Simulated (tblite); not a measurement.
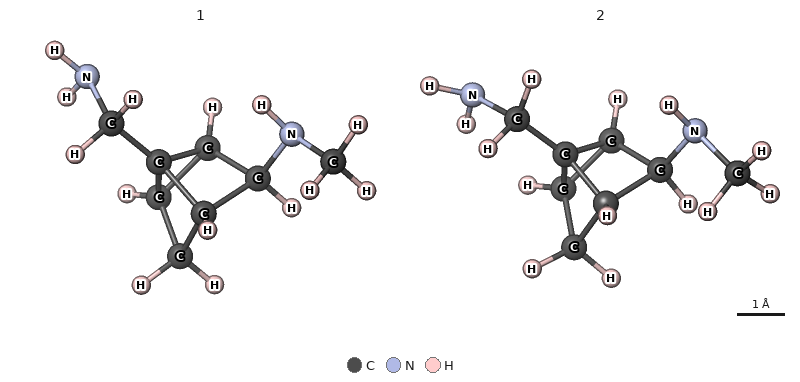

Two geometries of C₈H₁₄N₂, drawn at one scale. One is the start of a relaxation, the other its converged end. Style: ball-and-stick. Shown at a tilt.

Computed with tblite 0.8.0, GFN2-xTB geometry optimisation, gas phase. 

Q: Which of the two is the end point?

A: Structure 1 is the relaxed one. An H atom moves most after the best rigid fit: 0.97 Å. Largest moves by element: H 0.97 Å, N 0.53 Å, C 0.29 Å. Near-neighbour distances that change, for instance: C–C 1.473 → 1.559 Å, C–C 1.438 → 1.502 Å, C–C 1.511 → 1.554 Å, C–N 1.487 → 1.448 Å. Among the angles between lasting bonds that change: C–C–H 105.8° → 116.8°, N–C–H 103.5° → 113.5°, C–C–C 112.5° → 102.7°. Groups turn about C–N by about 20°, C–C by about 20°. Over 157 geometry steps the energy falls by 29.6 kcal/mol.

The GFN2-xTB geometry optimisation behind this (24 atoms in its input) took 4.4 s of wall time on one thread of Intel Xeon at 2.5 GHz, with a peak memory of 0.18 GiB. The host was shared with other jobs, which can slow a run.
